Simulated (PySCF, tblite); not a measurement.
# C₃H₃N₂S−: tautomers, part 2 of 3

tblite 0.8.0 and PySCF 2.14.0. Atoms count from 0. The steps go on from the part before.

## Step 11: Vibrational analysis with GFN2-xTB

What the job is given:

```
{"job": {"kind": "ir", "xc": "GFN2-xTB", "basis": "xTB"}, "charge": -1, "multiplicity": 1}
N      2.635438    -0.870197    -0.043228
C      1.528945    -0.523634    -0.093846
C      0.210493    -0.095702    -0.103918
N     -0.807589    -1.034094    -0.461753
C     -0.096392     1.205269     0.192395
S     -1.670883     1.818811     0.287042
H     -0.799676    -1.849167     0.146401
H     -1.693823    -0.538720    -0.350476
H      0.720610     1.899422     0.377024
```

The log of the run:

```text
mode    cm-1     km/mol
  1     142.3     16.89
  2     145.5     15.98
  3     220.8     13.36
  4     274.3     49.42
  5     371.5      9.04
  6     446.3      3.27
  7     497.2     19.77
  8     551.9     14.36
  9     766.8     14.03
 10     837.3     10.47
 11     925.1     95.54
 12     963.5    203.34
 13    1115.7     58.43
 14    1219.7     11.88
 15    1324.2     49.31
 16    1508.5     75.73
 17    1534.2    233.55
 18    2294.5    960.77
 19    2949.1     82.22
 20    3272.3     30.37
 21    3340.7     36.77
ZPE 147.749  H(298)-E 167.159  G(298)-E 67.538 kJ/mol  S 334.13 J/(mol K)
```

Which atoms move in the most intense modes:

```tsv
cm⁻¹	km/mol	atoms
274	49.4	H6 44 %, H7 41 %
925	95.5	C4 44 %, S5 18 %, H8 11 %
964	203.3	H7 44 %, H6 26 %, N3 18 %
1116	58.4	H6 43 %, H7 23 %, N3 12 %
1508	75.7	H6 36 %, H7 32 %, C2 14 %, C4 13 %
1534	233.6	C2 41 %, C4 26 %, H7 18 %
2294	960.8	C1 62 %, N0 37 %
2949	82.2	H8 93 %
```

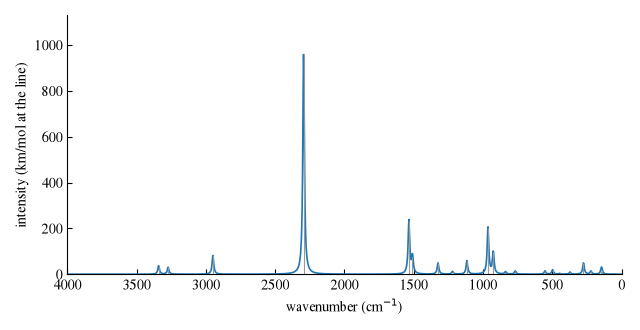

The infrared spectrum from these modes, unscaled. Lines are broadened to a width of 14 cm⁻¹ (Lorentzian).

## Step 12: Geometry optimisation at PBE-D3(BJ)/ma-def2-SVP

This step treats C3H3N2S−, `N#C/C(N)=C/[S-]`.

The job, as its differences from that of step 11:

```diff
@@ -1,2 +1,2 @@
-{"job": {"kind": "ir", "xc": "GFN2-xTB", "basis": "xTB"}, "charge": -1, "multiplicity": 1}
+{"job": {"xc": "PBE", "basis": "ma-def2-SVP", "d3": "d3bj", "grid": 1, "kind": "geom"}, "charge": -1, "multiplicity": 1}
 N      2.635438    -0.870197    -0.043228
```

The log of the run:

```text
step   0  E = -623.15553455  max force = 0.053960
step   1  E = -623.15947418  max force = 0.002880
step   2  E = -623.15951189  max force = 0.000205
step   3  E = -623.15951435  max force = 0.000279
optimisation converged
```

Run time: 49 s. Hardware: 1 thread of AMD EPYC, shared host; peak memory 0.42 GiB.

Along the way:

```tsv
step	energy from step 0 (eV)	largest force component (eV/Å)
0	0.0000	2.7747
1	-0.1072	0.1481
2	-0.1082	0.0105
3	-0.1083	0.0143
```

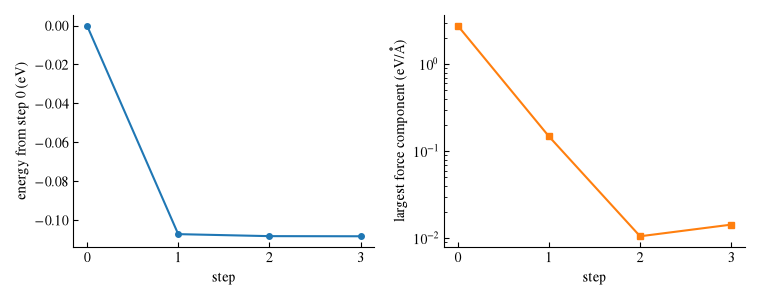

Energy and largest force along the relaxation.

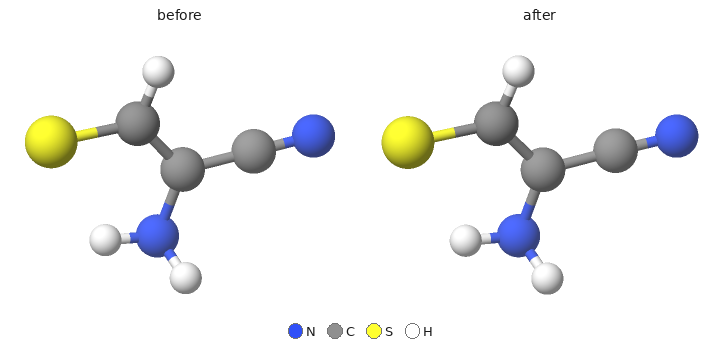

The geometry before (left) and after (right).

Close pairs (by a distance rule), those that changed most:

```tsv
bond	before (Å)	after (Å)	change (Å)
C1–C2	1.386	1.418	+0.032
C4–S5	1.692	1.720	+0.028
N0–C1	1.161	1.186	+0.025
C2–C4	1.369	1.394	+0.025
C4–H8	1.088	1.107	+0.019
N3–H7	1.021	1.038	+0.017
N3–H6	1.017	1.027	+0.010
C2–N3	1.430	1.427	-0.003
```

The final coordinates are the input of the step that follows.

```tsv
at the end point	value
point group (found at 0.08 Å tolerance)	C1
rotational constants (GHz, main isotopes)	8.147, 1.525, 1.288
```

## Step 13: Harmonic vibrations (C₃H₃N₂S−, N#C/C(N)=C/[S-]): PBE-D3(BJ)/ma-def2-SVP

What the job is given:

```
{"job": {"xc": "PBE", "basis": "ma-def2-SVP", "d3": "d3bj", "grid": 2, "kind": "hessian"}, "charge": -1, "multiplicity": 1}
N      2.682687    -0.898785    -0.050366
C      1.559192    -0.520735    -0.085632
C      0.208202    -0.090556    -0.088413
N     -0.792523    -1.034966    -0.465635
C     -0.123859     1.231238     0.203323
S     -1.731259     1.841476     0.253141
H     -0.782742    -1.869522     0.133515
H     -1.699391    -0.542813    -0.349478
H      0.722909     1.918868     0.389421
```

The log of the run:

```text
coarse grid: 8872 points
cycle   1  E = -622.9847399551  dE =  5.247e-01  |g| = 5.412e-01  |ddm| = 6.111e+00
cycle   2  E = -622.6642751932  dE =  3.205e-01  |g| = 1.198e+00  |ddm| = 8.121e+01
cycle   3  E = -623.0477515975  dE = -3.835e-01  |g| = 3.276e-01  |ddm| = 7.202e+01
cycle   4  E = -623.0759414669  dE = -2.819e-02  |g| = 1.015e-01  |ddm| = 2.901e+00
cycle   5  E = -623.0779844302  dE = -2.043e-03  |g| = 4.510e-02  |ddm| = 4.754e-01
cycle   6  E = -623.0783691531  dE = -3.847e-04  |g| = 2.676e-02  |ddm| = 1.738e-01
cycle   7  E = -623.0785999499  dE = -2.308e-04  |g| = 5.541e-03  |ddm| = 2.203e-01
cycle   8  E = -623.0786075553  dE = -7.605e-06  |g| = 2.164e-03  |ddm| = 1.130e-01
final grid: 83472 points
cycle   9  E = -623.1594227314  dE =  3.944e-05  |g| = 1.703e-02  |ddm| = 2.303e-01
cycle  10  E = -623.1588263892  dE =  5.963e-04  |g| = 4.434e-02  |ddm| = 2.618e-01
cycle  11  E = -623.1594923803  dE = -6.660e-04  |g| = 6.922e-03  |ddm| = 2.334e-01
cycle  12  E = -623.1595102910  dE = -1.791e-05  |g| = 1.417e-03  |ddm| = 5.702e-02
cycle  13  E = -623.1595108458  dE = -5.548e-07  |g| = 6.789e-04  |ddm| = 1.584e-02
cycle  14  E = -623.1595109440  dE = -9.822e-08  |g| = 2.516e-04  |ddm| = 1.666e-03
cycle  15  E = -623.1595109575  dE = -1.351e-08  |g| = 8.038e-05  |ddm| = 1.268e-03
cycle  16  E = -623.1595109590  dE = -1.495e-09  |g| = 1.147e-05  |ddm| = 3.482e-04
cycle  17  E = -623.1595109591  dE = -4.457e-11  |g| = 3.815e-06  |ddm| = 1.646e-04
converged SCF energy = -623.1595109591

mode    cm-1
  1     152.1
  2     159.1
  3     250.2
  4     287.9
  5     420.0
  6     454.8
  7     549.1
  8     582.6
  9     788.1
 10     827.2
 11     862.2
 12     892.7
 13    1110.3
 14    1206.4
 15    1327.6
 16    1497.9
 17    1541.6
 18    2177.1
 19    3040.3
 20    3273.6
 21    3457.9
ZPE 148.687  H(298)-E 167.607  G(298)-E 68.995 kJ/mol  S 330.74 J/(mol K)
```

Run time: 3.6 min. Hardware: 1 thread of AMD EPYC, shared host; peak memory 1.8 GiB.

Zero-point energy 148.69 kJ/mol (xTB gave 147.75).

## Step 14: Single point (C₃H₃N₂S−, N#C/C(N)=C/[S-]): PBE0-D3(BJ)/ma-def2-TZVP

Geometry: PBE-D3(BJ)/ma-def2-SVP.

The job, as its differences from that of step 13:

```diff
@@ -1,2 +1,2 @@
-{"job": {"xc": "PBE", "basis": "ma-def2-SVP", "d3": "d3bj", "grid": 2, "kind": "hessian"}, "charge": -1, "multiplicity": 1}
+{"job": {"kind": "sp", "xc": "PBE0", "basis": "ma-def2-TZVP", "d3": "d3bj", "grid": 2}, "charge": -1, "multiplicity": 1}
 N      2.682687    -0.898785    -0.050366
```

The log of the run:

```text
coarse grid: 8872 points
cycle   1  E = -623.4852606279  dE =  6.332e-01  |g| = 5.291e-01  |ddm| = 3.182e+00
cycle   2  E = -623.3282768148  dE =  1.570e-01  |g| = 9.946e-01  |ddm| = 7.590e+00
cycle   3  E = -623.5615739960  dE = -2.333e-01  |g| = 1.904e-01  |ddm| = 3.951e+00
cycle   4  E = -623.5692378621  dE = -7.664e-03  |g| = 7.873e-02  |ddm| = 1.415e+00
cycle   5  E = -623.5703988044  dE = -1.161e-03  |g| = 2.982e-02  |ddm| = 2.238e-01
cycle   6  E = -623.5706379511  dE = -2.391e-04  |g| = 8.792e-03  |ddm| = 8.027e-02
cycle   7  E = -623.5706577970  dE = -1.985e-05  |g| = 3.088e-03  |ddm| = 3.433e-02
cycle   8  E = -623.5706599515  dE = -2.155e-06  |g| = 5.970e-04  |ddm| = 1.371e-02
final grid: 83472 points
cycle   9  E = -623.5595675837  dE = -2.840e-05  |g| = 9.696e-03  |ddm| = 1.319e-01
cycle  10  E = -623.5595206495  dE =  4.693e-05  |g| = 1.551e-02  |ddm| = 8.414e-02
cycle  11  E = -623.5595889192  dE = -6.827e-05  |g| = 1.800e-03  |ddm| = 5.503e-02
cycle  12  E = -623.5595897755  dE = -8.563e-07  |g| = 8.126e-04  |ddm| = 4.912e-03
cycle  13  E = -623.5595899133  dE = -1.378e-07  |g| = 2.151e-04  |ddm| = 1.413e-03
cycle  14  E = -623.5595899217  dE = -8.429e-09  |g| = 9.479e-05  |ddm| = 8.183e-04
converged SCF energy = -623.5595899217
```

Run time: 22 s. Hardware: 1 thread of AMD EPYC, shared host; peak memory 0.69 GiB.

## Step 15: Single point (C3H3N2S−, N#C/C(N)=C/[S-]): PBE0-D3(BJ)/ma-def2-TZVP in cyclohexane

Geometry: PBE-D3(BJ)/ma-def2-SVP.

The job, as its differences from that of step 14:

```diff
@@ -1,2 +1,2 @@
-{"job": {"kind": "sp", "xc": "PBE0", "basis": "ma-def2-TZVP", "d3": "d3bj", "grid": 2}, "charge": -1, "multiplicity": 1}
+{"job": {"kind": "sp", "xc": "PBE0", "basis": "ma-def2-TZVP", "d3": "d3bj", "grid": 2, "solvent": "cyclohexane"}, "charge": -1, "multiplicity": 1}
 N      2.682687    -0.898785    -0.050366
```

The log of the run:

```text
final grid: 83472 points
cycle   1  E = -623.6014318541  dE = -2.950e-04  |g| = 2.414e-02  |ddm| = 1.557e+00
cycle   2  E = -623.6010706962  dE =  3.612e-04  |g| = 4.552e-02  |ddm| = 1.948e-01
cycle   3  E = -623.6015918756  dE = -5.212e-04  |g| = 7.455e-03  |ddm| = 6.299e-02
cycle   4  E = -623.6016043402  dE = -1.246e-05  |g| = 2.297e-03  |ddm| = 2.394e-02
cycle   5  E = -623.6016054698  dE = -1.130e-06  |g| = 7.187e-04  |ddm| = 8.649e-03
cycle   6  E = -623.6016055878  dE = -1.179e-07  |g| = 2.615e-04  |ddm| = 2.962e-03
cycle   7  E = -623.6016056036  dE = -1.581e-08  |g| = 8.558e-05  |ddm| = 1.562e-03
cycle   8  E = -623.6016056055  dE = -1.910e-09  |g| = 2.304e-05  |ddm| = 4.664e-04
converged SCF energy = -623.6016056055
```

Wall time 22 s (1 thread of AMD EPYC, shared host); peak memory 0.74 GiB.

## Step 16: Single point (C₃H₃N₂S−, N#C/C(N)=C/[S-]): PBE0-D3(BJ)/ma-def2-TZVP in 1,4-dioxane

Geometry: PBE-D3(BJ)/ma-def2-SVP.

The job, as its differences from that of step 15:

```diff
@@ -1,2 +1,2 @@
-{"job": {"kind": "sp", "xc": "PBE0", "basis": "ma-def2-TZVP", "d3": "d3bj", "grid": 2, "solvent": "cyclohexane"}, "charge": -1, "multiplicity": 1}
+{"job": {"kind": "sp", "xc": "PBE0", "basis": "ma-def2-TZVP", "d3": "d3bj", "grid": 2, "solvent": "1,4-dioxane"}, "charge": -1, "multiplicity": 1}
 N      2.682687    -0.898785    -0.050366
```

The log of the run:

```text
final grid: 83472 points
cycle   1  E = -623.6051578227  dE = -3.615e-04  |g| = 2.629e-02  |ddm| = 1.680e+00
cycle   2  E = -623.6047366158  dE =  4.212e-04  |g| = 4.940e-02  |ddm| = 2.082e-01
cycle   3  E = -623.6053465185  dE = -6.099e-04  |g| = 8.110e-03  |ddm| = 6.654e-02
cycle   4  E = -623.6053612847  dE = -1.477e-05  |g| = 2.467e-03  |ddm| = 2.471e-02
cycle   5  E = -623.6053625821  dE = -1.297e-06  |g| = 7.849e-04  |ddm| = 9.353e-03
cycle   6  E = -623.6053627220  dE = -1.399e-07  |g| = 2.890e-04  |ddm| = 3.192e-03
cycle   7  E = -623.6053627413  dE = -1.931e-08  |g| = 9.343e-05  |ddm| = 1.660e-03
cycle   8  E = -623.6053627435  dE = -2.272e-09  |g| = 2.487e-05  |ddm| = 4.831e-04
converged SCF energy = -623.6053627435
```

Wall time 21 s (1 thread of AMD EPYC, shared host); peak memory 0.74 GiB.

## Step 17: Single point (C3H3N2S−, N#C/C(N)=C/[S-]): PBE0-D3(BJ)/ma-def2-TZVP in diethylether

Geometry: PBE-D3(BJ)/ma-def2-SVP.

The job, as its differences from that of step 16:

```diff
@@ -1,2 +1,2 @@
-{"job": {"kind": "sp", "xc": "PBE0", "basis": "ma-def2-TZVP", "d3": "d3bj", "grid": 2, "solvent": "1,4-dioxane"}, "charge": -1, "multiplicity": 1}
+{"job": {"kind": "sp", "xc": "PBE0", "basis": "ma-def2-TZVP", "d3": "d3bj", "grid": 2, "solvent": "diethylether"}, "charge": -1, "multiplicity": 1}
 N      2.682687    -0.898785    -0.050366
```

The log of the run:

```text
final grid: 83472 points
cycle   1  E = -623.6241885784  dE = -8.664e-04  |g| = 3.736e-02  |ddm| = 2.274e+00
cycle   2  E = -623.6234121541  dE =  7.764e-04  |g| = 6.877e-02  |ddm| = 2.788e-01
cycle   3  E = -623.6245581322  dE = -1.146e-03  |g| = 1.139e-02  |ddm| = 8.415e-02
cycle   4  E = -623.6245872953  dE = -2.916e-05  |g| = 3.265e-03  |ddm| = 2.786e-02
cycle   5  E = -623.6245895220  dE = -2.227e-06  |g| = 1.146e-03  |ddm| = 1.303e-02
cycle   6  E = -623.6245898149  dE = -2.929e-07  |g| = 4.569e-04  |ddm| = 4.609e-03
cycle   7  E = -623.6245898638  dE = -4.886e-08  |g| = 1.357e-04  |ddm| = 2.161e-03
cycle   8  E = -623.6245898685  dE = -4.749e-09  |g| = 3.494e-05  |ddm| = 5.468e-04
converged SCF energy = -623.6245898685
```

It took 21 s on 1 thread of AMD EPYC, shared host; peak memory 0.74 GiB.

## Step 18: Tautomers: PBE0-D3(BJ)/ma-def2-TZVP

This step combines the energies above: geometries from PBE-D3(BJ)/ma-def2-SVP, zero-point and thermal terms from PBE-D3(BJ)/ma-def2-SVP.

What the job is given:

```
{"job": {"kind": "ta", "tautomers": ["N#CC(N)=C[S-]"], "geom": {"xc": "PBE", "basis": "ma-def2-SVP", "d3": "d3bj", "grid": 1}, "hess": 1, "level": {"xc": "PBE0", "basis": "ma-def2-TZVP", "d3": "d3bj", "solvents": ["cyclohexane", "1,4-dioxane", "diethylether"]}}, "charge": -1, "multiplicity": 1}
N      2.635852     0.272577     1.107403
C      1.630840     0.358798     0.498482
C      0.358714     0.389737    -0.196581
N      0.165327     1.255244    -1.132823
C     -0.678331    -0.641123     0.257006
S     -2.239296    -0.544377    -0.648280
H     -0.826747     1.047430    -1.450377
H     -0.815620    -0.490626     1.355129
H     -0.193154    -1.642390     0.160455
```

Output (the driver's rows laid out field by field):

```text
tautomers, PBE0-D3(BJ)/ma-def2-TZVP // PBE-D3(BJ)/ma-def2-SVP

row 1
  formula                 C3H3N2S
  charge                  -1
  multiplicity            1
  smiles                  N#CC(=N)C[S-]
  kept                    yes
  pieces                  1
  point_group             Cs
  electronic              0.0
  enthalpy                0.0
  free_energy             0.0
  solution                cyclohexane 0.0, 1,4-dioxane 0.0, diethylether 0.0
  share_gas               9.896e-09
  share_solution          cyclohexane 8.524e-09, 1,4-dioxane 8.455e-09, diethylether 8.455e-09

row 2
  formula                 C3H3N2S
  charge                  -1
  multiplicity            1
  smiles                  N#C/C(N)=C/[S-]
  kept                    yes
  pieces                  1
  point_group             C1
  electronic              -48.82
  enthalpy                -45.08
  free_energy             -45.69
  solution                cyclohexane -46.06, 1,4-dioxane -46.08, diethylether -46.08
  share_gas               1.0
  share_solution          cyclohexane 1.0, 1,4-dioxane 1.0, diethylether 1.0
```

Wall time 12 min (1 thread of AMD EPYC, shared host); peak memory 0.74 GiB.

Energies above the first form (kJ/mol, gas phase, 298 K for the thermal columns):

```tsv
no.	tautomer	electronic	enthalpy	free energy
form 0	N#CC(=N)C[S-]	0.0	0.0	0.0
form 1	N#C/C(N)=C/[S-]	-48.8	-45.1	-45.7
```

Free energies in a continuum (kJ/mol, same sign): 1,4-dioxane: form 0 0.0, form 1 -46.1; cyclohexane: form 0 0.0, form 1 -46.1; diethylether: form 0 0.0, form 1 -46.1.

Shares at 298 K in the gas phase: 0: 0 %, 1: 100 %.

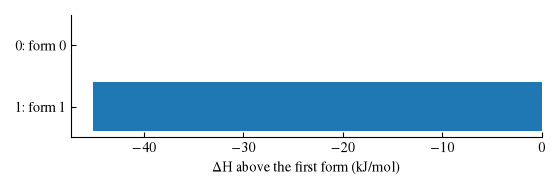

Energies above the first form, as enthalpies.

## Step 19: Single point (C3H3N2S−): CAM-B3LYP/def2-SVP

Geometry: PBE-D3(BJ)/ma-def2-SVP.

What the job is given:

```
{"job": {"kind": "sp", "xc": "CAM-B3LYP", "basis": "def2-SVP", "grid": 4}, "charge": -1, "multiplicity": 1}
N      2.635852     0.272577     1.107403
C      1.630840     0.358798     0.498482
C      0.358714     0.389737    -0.196581
N      0.165327     1.255244    -1.132823
C     -0.678331    -0.641123     0.257006
S     -2.239296    -0.544377    -0.648280
H     -0.826747     1.047430    -1.450377
H     -0.815620    -0.490626     1.355129
H     -0.193154    -1.642390     0.160455
```

The log of the run:

```text
coarse grid: 8872 points
cycle   1  E = -623.2124423567  dE =  6.159e-01  |g| = 6.955e-01  |ddm| = 3.629e+00
cycle   2  E = -623.0504210962  dE =  1.620e-01  |g| = 1.153e+00  |ddm| = 2.504e+00
cycle   3  E = -623.3423668670  dE = -2.919e-01  |g| = 1.287e-01  |ddm| = 1.359e+00
cycle   4  E = -623.3460184834  dE = -3.652e-03  |g| = 6.022e-02  |ddm| = 2.385e-01
cycle   5  E = -623.3467085756  dE = -6.901e-04  |g| = 2.814e-02  |ddm| = 6.790e-02
cycle   6  E = -623.3468888757  dE = -1.803e-04  |g| = 4.444e-03  |ddm| = 4.032e-02
cycle   7  E = -623.3468974388  dE = -8.563e-06  |g| = 1.937e-03  |ddm| = 1.349e-02
final grid: 217392 points
cycle   8  E = -623.4199838586  dE = -1.467e-05  |g| = 1.248e-03  |ddm| = 2.273e-02
cycle   9  E = -623.4199839716  dE = -1.130e-07  |g| = 1.296e-03  |ddm| = 3.499e-03
cycle  10  E = -623.4199843536  dE = -3.820e-07  |g| = 3.758e-04  |ddm| = 1.732e-03
cycle  11  E = -623.4199843895  dE = -3.593e-08  |g| = 1.413e-04  |ddm| = 5.892e-04
cycle  12  E = -623.4199843965  dE = -6.960e-09  |g| = 6.606e-05  |ddm| = 2.427e-04
converged SCF energy = -623.4199843965
```

It took 14 s on 1 thread of AMD EPYC, shared host; peak memory 0.57 GiB.

## Step 20: Single point (C3H3N2S−): CAM-B3LYP/def2-SVP in dimethylsulfoxide

Geometry: PBE-D3(BJ)/ma-def2-SVP.

The job, as its differences from that of step 19:

```diff
@@ -1,2 +1,2 @@
-{"job": {"kind": "sp", "xc": "CAM-B3LYP", "basis": "def2-SVP", "grid": 4}, "charge": -1, "multiplicity": 1}
+{"job": {"kind": "sp", "xc": "CAM-B3LYP", "basis": "def2-SVP", "grid": 4, "solvent": "dimethylsulfoxide"}, "charge": -1, "multiplicity": 1}
 N      2.635852     0.272577     1.107403
```

The log of the run:

```text
final grid: 217392 points
cycle   1  E = -623.5077079030  dE = -1.674e-03  |g| = 2.924e-02  |ddm| = 3.098e-01
cycle   2  E = -623.5077119904  dE = -4.087e-06  |g| = 3.379e-02  |ddm| = 8.495e-02
cycle   3  E = -623.5079681170  dE = -2.561e-04  |g| = 7.720e-03  |ddm| = 3.697e-02
cycle   4  E = -623.5079821958  dE = -1.408e-05  |g| = 2.662e-03  |ddm| = 1.086e-02
cycle   5  E = -623.5079840138  dE = -1.818e-06  |g| = 1.411e-03  |ddm| = 6.304e-03
cycle   6  E = -623.5079845232  dE = -5.094e-07  |g| = 2.009e-04  |ddm| = 2.329e-03
cycle   7  E = -623.5079845410  dE = -1.780e-08  |g| = 6.443e-05  |ddm| = 6.935e-04
cycle   8  E = -623.5079845435  dE = -2.521e-09  |g| = 2.371e-05  |ddm| = 2.759e-04
converged SCF energy = -623.5079845435
```

It took 21 s on 1 thread of AMD EPYC, shared host; peak memory 0.6 GiB.

## Step 21: Single point (C₃H₃N₂S−, N#C/C(N)=C/[S-]): CAM-B3LYP/def2-SVP

Geometry: PBE-D3(BJ)/ma-def2-SVP.

What the job is given:

```
{"job": {"kind": "sp", "xc": "CAM-B3LYP", "basis": "def2-SVP", "grid": 4}, "charge": -1, "multiplicity": 1}
N      2.682687    -0.898785    -0.050366
C      1.559192    -0.520735    -0.085632
C      0.208202    -0.090556    -0.088413
N     -0.792523    -1.034966    -0.465635
C     -0.123859     1.231238     0.203323
S     -1.731259     1.841476     0.253141
H     -0.782742    -1.869522     0.133515
H     -1.699391    -0.542813    -0.349478
H      0.722909     1.918868     0.389421
```

The log of the run:

```text
coarse grid: 8872 points
cycle   1  E = -623.2652623066  dE =  6.715e-01  |g| = 5.944e-01  |ddm| = 3.626e+00
cycle   2  E = -623.1603840788  dE =  1.049e-01  |g| = 9.441e-01  |ddm| = 1.837e+00
cycle   3  E = -623.3608218312  dE = -2.004e-01  |g| = 1.333e-01  |ddm| = 1.054e+00
cycle   4  E = -623.3647437519  dE = -3.922e-03  |g| = 4.853e-02  |ddm| = 1.979e-01
cycle   5  E = -623.3652865455  dE = -5.428e-04  |g| = 1.419e-02  |ddm| = 6.375e-02
cycle   6  E = -623.3653428822  dE = -5.634e-05  |g| = 3.097e-03  |ddm| = 2.658e-02
cycle   7  E = -623.3653463775  dE = -3.495e-06  |g| = 1.562e-03  |ddm| = 7.660e-03
final grid: 217392 points
cycle   8  E = -623.4373819541  dE = -1.584e-05  |g| = 3.624e-03  |ddm| = 1.735e-02
cycle   9  E = -623.4373807478  dE =  1.206e-06  |g| = 4.338e-03  |ddm| = 9.449e-03
cycle  10  E = -623.4373853644  dE = -4.617e-06  |g| = 3.826e-04  |ddm| = 5.549e-03
cycle  11  E = -623.4373853870  dE = -2.264e-08  |g| = 3.280e-04  |ddm| = 5.943e-04
cycle  12  E = -623.4373854122  dE = -2.522e-08  |g| = 7.366e-05  |ddm| = 3.481e-04
cycle  13  E = -623.4373854142  dE = -1.977e-09  |g| = 2.586e-05  |ddm| = 1.711e-04
converged SCF energy = -623.4373854142
```

Run time: 17 s. Hardware: 1 thread of AMD EPYC, shared host; peak memory 0.57 GiB.

## Step 22: Single point (C₃H₃N₂S−, N#C/C(N)=C/[S-]): CAM-B3LYP/def2-SVP in dimethylsulfoxide

Geometry: PBE-D3(BJ)/ma-def2-SVP.

The job, as its differences from that of step 21:

```diff
@@ -1,2 +1,2 @@
-{"job": {"kind": "sp", "xc": "CAM-B3LYP", "basis": "def2-SVP", "grid": 4}, "charge": -1, "multiplicity": 1}
+{"job": {"kind": "sp", "xc": "CAM-B3LYP", "basis": "def2-SVP", "grid": 4, "solvent": "dimethylsulfoxide"}, "charge": -1, "multiplicity": 1}
 N      2.682687    -0.898785    -0.050366
```

The log of the run:

```text
final grid: 217392 points
cycle   1  E = -623.5249295931  dE = -1.438e-03  |g| = 2.651e-02  |ddm| = 2.607e-01
cycle   2  E = -623.5249421257  dE = -1.253e-05  |g| = 3.003e-02  |ddm| = 7.082e-02
cycle   3  E = -623.5251446719  dE = -2.025e-04  |g| = 8.049e-03  |ddm| = 2.889e-02
cycle   4  E = -623.5251610365  dE = -1.636e-05  |g| = 2.557e-03  |ddm| = 1.076e-02
cycle   5  E = -623.5251637005  dE = -2.664e-06  |g| = 8.310e-04  |ddm| = 6.904e-03
cycle   6  E = -623.5251640335  dE = -3.330e-07  |g| = 3.883e-04  |ddm| = 2.462e-03
cycle   7  E = -623.5251640971  dE = -6.369e-08  |g| = 1.230e-04  |ddm| = 8.838e-04
cycle   8  E = -623.5251641087  dE = -1.158e-08  |g| = 5.393e-05  |ddm| = 5.486e-04
cycle   9  E = -623.5251641099  dE = -1.161e-09  |g| = 1.085e-05  |ddm| = 1.282e-04
converged SCF energy = -623.5251641099
```

Wall time 21 s (1 thread of AMD EPYC, shared host); peak memory 0.6 GiB.

(Part 2 of 3 ends here.)
